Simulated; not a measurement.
# Bands of 2H-WTe₂ 4 layers, 2H (AA') along high-symmetry lines

2H-WTe₂ 4 layers, 2H (AA'), with a = 3.503 Å in the plane. The bands below were calculated with the PBE functional (a plane-wave cutoff of 420 eV and 18 × 18 × 1 k-points). Zero is the top of the valence band.

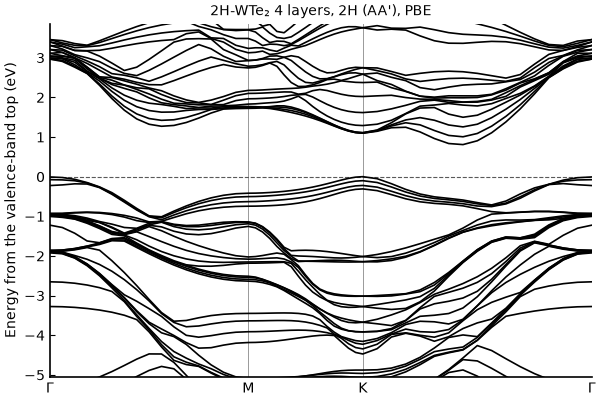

**Where on the path is the highest filled state?** At K.

**Where does the lowest empty state lie?** Between K and Γ (about 44 % of the way from K).

**Is the gap on this path direct, and how large is it?** Indirect, 0.81 eV; the smallest vertical gap is 1.10 eV.

Spin–orbit coupling is left out.

Measured cost: 85 s on 4 threads of Intel Xeon Platinum 8375C at 2.90GHz (Ice Lake), shared host (SCF, bands and DOS, PBE-D3(BJ), Te2W, 12 atoms, k-mesh 18×18×1, cutoff 420 eV).
